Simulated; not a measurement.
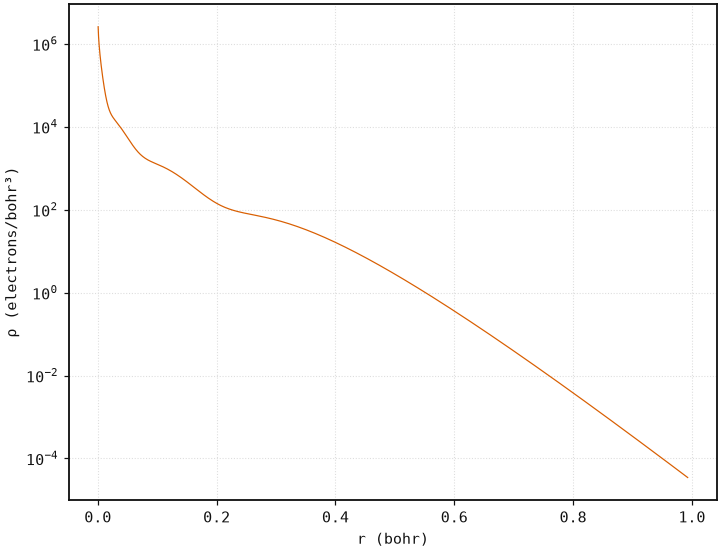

System: U⁵¹⁺ (Z = 92, 41 electrons), configuration [Kr] 4d5 (high spin). All numbers are computed, not measured: scalar-relativistic Kohn-Sham, SCAN, spin-polarised, spherical densities, finite nucleus (the in-house radial solver).

The plot shows the electron density ρ(r) on a logarithmic scale.

Describe it and give its main numbers.

The density falls from 2.6×10⁶ electrons/bohr³ at the inner end (r = 0.00055 bohr) to 0.001 at r = 0.856 bohr, a common measure of the size of an atom or ion. The steps in the slope mark the shells; the radial density has its minima at 0.017, 0.076 and 0.23 bohr.

Time and hardware: the run behind this needed 0.24 s on one thread (processor not recorded).
